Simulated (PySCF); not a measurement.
**C₃H₂BrN₃: runs on many settings**

Aim: see how C₃H₂BrN₃ (`Brc1ncncn1`) answers to the choice of functional, basis, grid and SCF options, and what happens with inputs that are wrong on purpose.

Computed with PySCF 2.14.0, with density-fitted response routines of our own, on a single molecule in the gas phase. Atoms count from 0, in the outputs and in this text.

## 1. Starting geometry

9 atoms, charge 0, multiplicity 1; geometry from: GFN2-xTB.

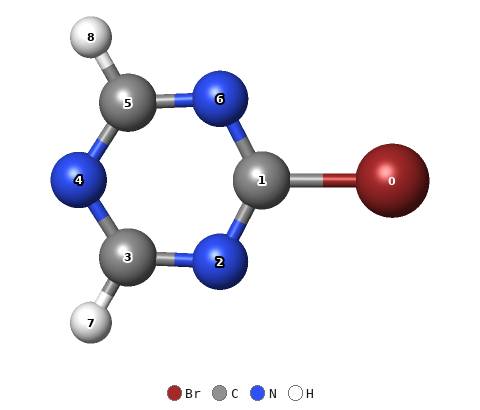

The starting geometry (bromine red, carbon grey, nitrogen blue, hydrogen white), atoms numbered; sticks join atoms by distance.

## 2. Nuclear shieldings: PBE0/pcSseg-1

Job settings and geometry (Å):

```
{"job": {"kind": "nmr", "xc": "PBE0", "basis": "pcSseg-1"}, "charge": 0, "multiplicity": 1}
Br     3.061343    -0.144143     0.013113
C      1.189440    -0.055593     0.001835
N      0.534702    -1.199057    -0.029594
C     -0.780964    -1.078013    -0.032953
N     -1.437153     0.068751    -0.008052
C     -0.675704     1.148433     0.020850
N      0.645523     1.144725     0.026389
H     -1.358726    -1.992479    -0.058342
H     -1.164900     2.113370     0.041574
```

With the program's defaults for keys left out, this is: GIAO PBE0/pcSseg-1 NMR shielding, non-relativistic, gas phase.

On the command line:

```sh
> OMP_NUM_THREADS=1 python probes_run.py task.json out
```

One launch serves the whole session: the jobs run in the order shown.

What it wrote:

```text
coarse grid: 43176 points
cycle   1  E = -2852.9233799755  dE =  3.035e-01  |g| = 8.534e-01  |ddm| = 3.140e+00
cycle   2  E = -2852.8560341786  dE =  6.735e-02  |g| = 8.651e-01  |ddm| = 8.865e-01
cycle   3  E = -2852.9818543667  dE = -1.258e-01  |g| = 2.492e-01  |ddm| = 6.489e-01
cycle   4  E = -2852.9937828391  dE = -1.193e-02  |g| = 8.242e-02  |ddm| = 2.106e-01
cycle   5  E = -2852.9950704368  dE = -1.288e-03  |g| = 2.906e-02  |ddm| = 7.820e-02
cycle   6  E = -2852.9952483086  dE = -1.779e-04  |g| = 3.242e-03  |ddm| = 2.184e-02
cycle   7  E = -2852.9952499484  dE = -1.640e-06  |g| = 1.480e-03  |ddm| = 3.229e-03
final grid: 90424 points
cycle   8  E = -2852.9952544007  dE =  5.489e-07  |g| = 2.207e-03  |ddm| = 2.371e-03
cycle   9  E = -2852.9952530016  dE =  1.399e-06  |g| = 3.378e-03  |ddm| = 3.510e-03
cycle  10  E = -2852.9952554265  dE = -2.425e-06  |g| = 1.100e-04  |ddm| = 2.174e-03
cycle  11  E = -2852.9952554293  dE = -2.784e-09  |g| = 2.555e-05  |ddm| = 1.182e-04
cycle  12  E = -2852.9952554294  dE = -1.446e-10  |g| = 7.728e-06  |ddm| = 2.201e-05
converged SCF energy = -2852.9952554294

GIAO shielding tensors (ppm)
atom      isotropic    diamagn.    paramagn.     s11        s22        s33       span
  0 Br    1757.940    3119.268   -1361.328   1159.057   1335.634   2779.129   1620.072
  1 C       -4.043     251.064    -255.107    -78.463     -1.261     67.596    146.059
  2 N      -62.188     331.643    -393.831   -247.338   -163.229    224.003    471.342
  3 C       14.647     250.933    -236.286    -79.741      1.213    122.469    202.210
  4 N      -43.626     331.189    -374.815   -248.904   -164.314    282.340    531.244
  5 C       14.639     250.932    -236.293    -79.748      1.203    122.463    202.211
  6 N      -62.203     331.644    -393.846   -247.340   -163.256    223.987    471.327
  7 H       22.600      28.843      -6.243     18.080     23.719     26.001      7.922
  8 H       22.599      28.839      -6.240     18.078     23.719     25.999      7.921
```

Run time: 11 s. Hardware: 1 thread of AMD EPYC 9R45, shared host.

The references, computed at this level on geometries of the same kind, shield at (ppm): 1H TMS 31.72, 13C TMS 186.9, 15N NH3 267.7, 79Br HBr 2622. Their shielding less the atom's gives the shift. The references are single molecules in the gas phase, so shifts against H2O, NH3, PH3, H3PO4 or CFCl3 are not on the usual liquid scales and can be off by tens of ppm. Atoms listed in one row are averaged.

| atoms | environment | σ (ppm) | δ (ppm) | δ scaled to CDCl3 |
| --- | --- | --- | --- | --- |
| C1 | aromatic carbon bearing bromine | -4.0 | 191.0 | 169.6 |
| C3, C5 | aromatic CH between two ring heteroatoms | 14.6 | 172.3 | 166.2 |
| H7, H8 | hydrogen on an aromatic CH between two ring heteroatoms | 22.60 | 9.12 | 8.70 |
| Br0 | bromine bonded to C | 1758 | 864 | – |
| N2, N6 | pyridine-type ring nitrogen | -62.2 | 329.9 | – |
| N4 | pyridine-type ring nitrogen | -43.6 | 311.4 | – |

The scaled column applies a straight-line fit of computed shieldings to shifts measured in CDCl3, with any fitted terms for Cl, Br or S neighbours (root-mean-square error 0.16 ppm for H, 1.9 ppm for C).

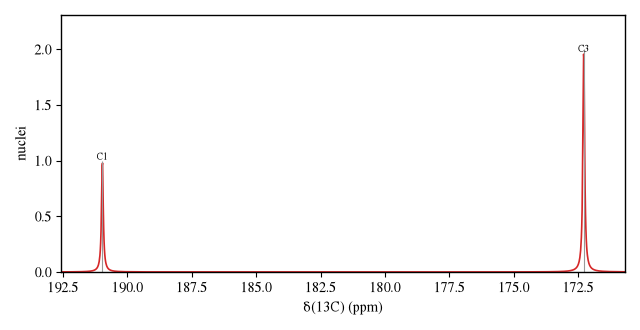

13C lines at the computed shifts, without couplings. Lines are broadened to a width of 0.08 ppm (Lorentzian).

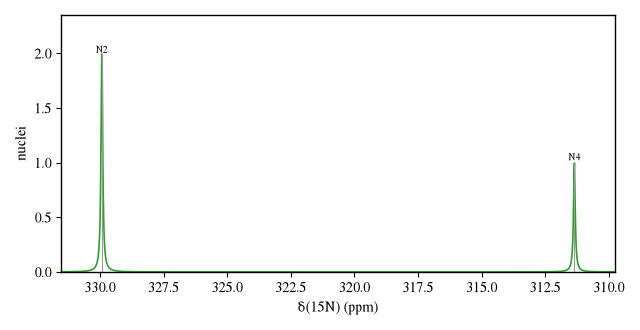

15N lines at the computed shifts, without couplings. Lines are broadened to a width of 0.08 ppm (Lorentzian).

The run also stored atomic charges by several schemes (e):

| atoms | Mulliken | IAO | Hirshfeld | ESP fit |
| --- | --- | --- | --- | --- |
| Br0 | 0.00 | 0.07 | 0.01 | -0.05 |
| C1 | 0.30 | 0.20 | 0.13 | 0.84 |
| N2, N6 | -0.37 | -0.31 | -0.17 | -0.92 |
| C3, C5 | 0.29 | 0.15 | 0.11 | 1.05 |
| N4 | -0.41 | -0.32 | -0.17 | -1.01 |

Hirshfeld charges:

| atom | value (e) |
| --- | --- |
| Br0 | 0.01 |
| C1 | 0.13 |
| N2 | -0.17 |
| C3 | 0.11 |
| N4 | -0.17 |
| C5 | 0.11 |
| N6 | -0.17 |
| H7 | 0.07 |
| H8 | 0.07 |

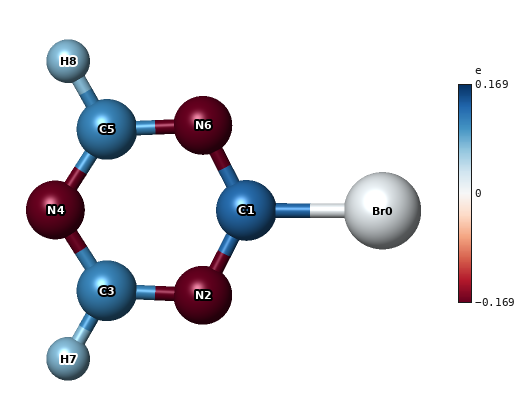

Hirshfeld charges, as colours on the atoms.

Mayer bond orders: Br0–C1 1.05, C1–N2 1.44, N2–C3 1.46, C3–N4 1.46, N4–C5 1.46, C5–N6 1.46, N6–C1 1.44.

Ring of atoms C1, N2, C3, N4, C5, N6: NICS(0) -4.9, NICS(1) -9.8, NICS(1)zz -23.7 ppm (means of both faces).

The fields below are evaluated on a grid from the run's orbitals.

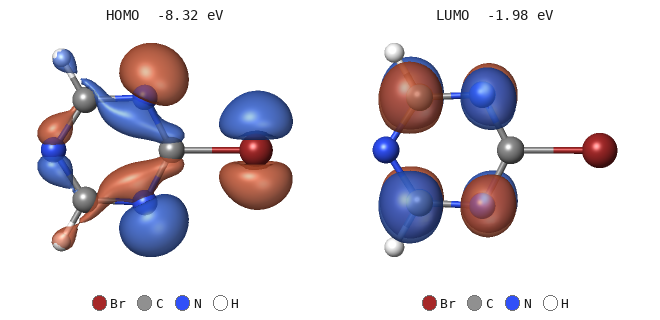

PBE0/pcSseg-1 orbitals near the gap, drawn at the value that encloses 70 % of each; the two colours are the two signs.

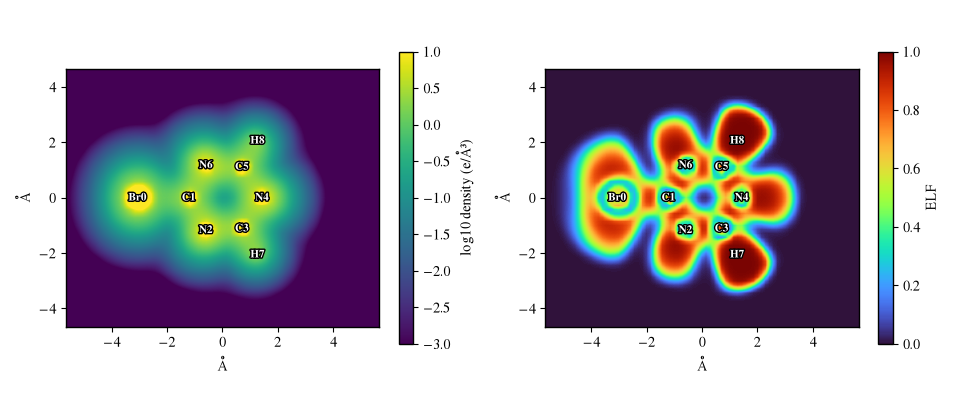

Density (left) and ELF (right) in a plane through or near 9 of the atoms.

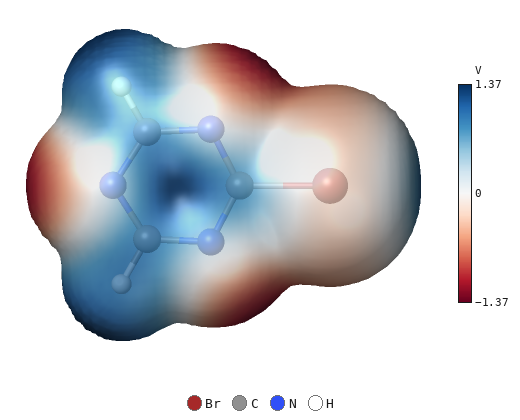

The potential that a unit positive charge feels on the 0.002 e/bohr³ surface, from -1.25 V near N6 to 1.37 V near H8.

## 3. Excited states and response: PBE0/def2-SVPD

The job, as its differences from that of step 2:

```diff
@@ -1,2 +1,2 @@
-{"job": {"kind": "nmr", "xc": "PBE0", "basis": "pcSseg-1"}, "charge": 0, "multiplicity": 1}
+{"job": {"kind": "uv", "xc": "PBE0", "basis": "def2-SVPD", "nstates": 6, "ntriplets": 2}, "charge": 0, "multiplicity": 1}
 Br     3.061343    -0.144143     0.013113
```

Method: TDDFT PBE0/def2-SVPD, vertical, gas phase, core orbitals frozen in the response.

What it wrote:

```text
coarse grid: 43176 points
cycle   1  E = -2852.7436873120  dE =  3.846e-01  |g| = 5.241e-01  |ddm| = 6.016e+00
cycle   2  E = -2852.6709760808  dE =  7.271e-02  |g| = 7.978e-01  |ddm| = 2.644e+00
cycle   3  E = -2852.8058475566  dE = -1.349e-01  |g| = 8.068e-02  |ddm| = 1.623e+00
cycle   4  E = -2852.8065309506  dE = -6.834e-04  |g| = 5.842e-02  |ddm| = 2.461e-01
cycle   5  E = -2852.8073623529  dE = -8.314e-04  |g| = 1.214e-02  |ddm| = 1.048e-01
cycle   6  E = -2852.8073894988  dE = -2.715e-05  |g| = 3.637e-03  |ddm| = 2.709e-02
cycle   7  E = -2852.8073923701  dE = -2.871e-06  |g| = 8.542e-04  |ddm| = 6.319e-03
final grid: 90424 points
cycle   8  E = -2852.8073817536  dE =  1.162e-07  |g| = 1.169e-03  |ddm| = 7.410e-03
cycle   9  E = -2852.8073813398  dE =  4.138e-07  |g| = 1.784e-03  |ddm| = 4.614e-03
cycle  10  E = -2852.8073820490  dE = -7.093e-07  |g| = 1.129e-04  |ddm| = 2.745e-03
cycle  11  E = -2852.8073820508  dE = -1.830e-09  |g| = 3.262e-05  |ddm| = 1.734e-04
cycle  12  E = -2852.8073820511  dE = -2.701e-10  |g| = 5.045e-06  |ddm| = 6.099e-05
converged SCF energy = -2852.8073820511

Static polarisability (au): isotropic 73.123, principal 45.954 71.078 102.337

Singlet excitations
state   eV       nm        f      main configurations
  1   4.5967    269.7   0.00000   H-1->L 0.57, H->L+1 0.40
  2   4.6140    268.7   0.00460   H->L 0.90, H-3->L 0.10
  3   4.6626    265.9   0.00000   H->L+1 0.53, H-1->L 0.43
  4   4.7478    261.1   0.00599   H-1->L+1 0.99
  5   5.4643    226.9   0.00461   H-2->L 0.94
  6   5.5415    223.7   0.00000   H-3->L+1 0.93

Triplet excitations (Tamm-Dancoff, eV): 4.0272 4.2522
```

Run time: 13 s. Hardware: 1 thread of AMD EPYC 9R45, shared host; peak memory 0.74 GiB.

The orbitals next to the gap, with their largest atomic shares:

| orbital | eV | atoms |
| --- | --- | --- |
| HOMO−3 | -8.94 | Br0 62 %, C1 10 %, N6 10 % |
| HOMO−2 | -8.58 | Br0 67 %, C1 9 %, N4 9 % |
| HOMO−1 | -8.47 | N4 49 %, N6 13 %, N2 13 % |
| HOMO | -8.31 | N2 27 %, N6 27 %, Br0 26 % |
| LUMO | -2.02 | C3 22 %, C5 22 %, N6 18 % |
| LUMO+1 | -1.98 | C1 26 %, N4 20 %, N2 12 % |
| LUMO+2 | -0.25 | Br0 66 %, C1 22 % |

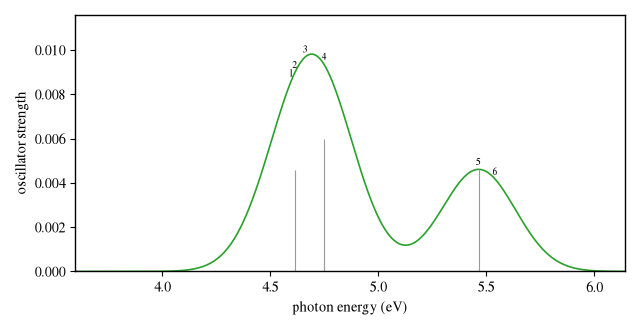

Absorption spectrum from the 6 singlet states computed; above the last one it falls off for lack of states. Lines are broadened to a width of 0.40 eV (Gaussian).

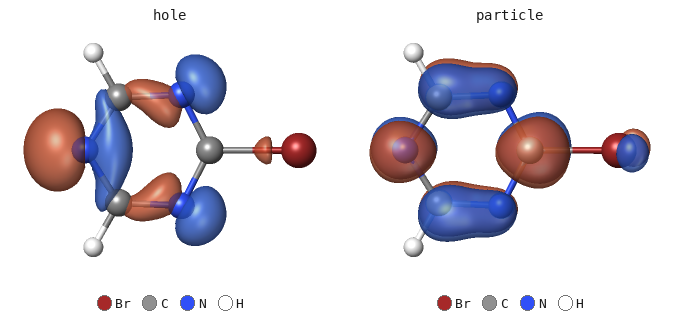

Leading natural transition orbitals of singlet state 4: the electron leaves the hole (left) for the particle orbital (right).

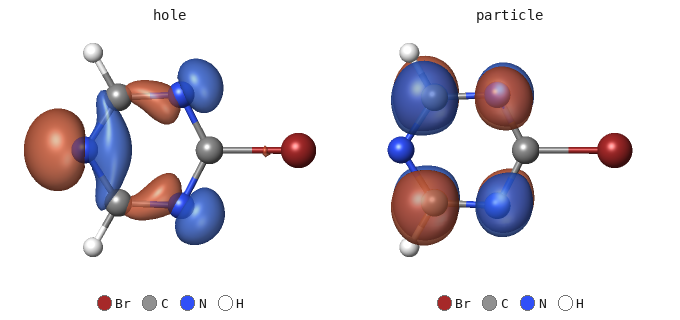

Leading natural transition orbitals of singlet state 1: the electron leaves the hole (left) for the particle orbital (right).

Ground-state properties from the same run:

| property | computed |
| --- | --- |
| dipole moment (D) | 1.13 |
| polarisability (Å³) | 10.84 |
| HOMO–LUMO gap (eV) | 6.29 |
| −ε(HOMO) (eV) | 8.31 |

(Part 1 of 2 ends here.)
